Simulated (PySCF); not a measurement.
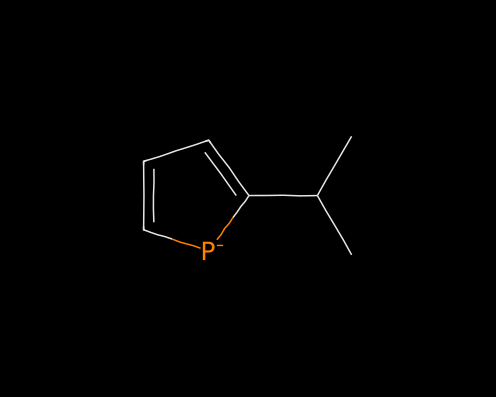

Charge −1, singlet. The computed structure is the end point of a GFN2-xTB optimisation. No frequency run is at hand to confirm it as a minimum. Level of theory: CAM-B3LYP/def2-SVPD, gas phase (PySCF 2.14.0).

> Estimate the HOMO energy (Kohn–Sham orbital).

−1.53 eV.

> What is the mean static polarisability?

119.4 bohr³.

The geometry is semi-empirical. Around P such bond lengths and angles can be off by a tenth of an ångström or more and by several degrees, and values that hang on the shape move with them.

Run time: the TDDFT CAM-B3LYP/def2-SVPD run behind this (18 atoms in its input) took 2.1 min on one thread (processor not recorded).
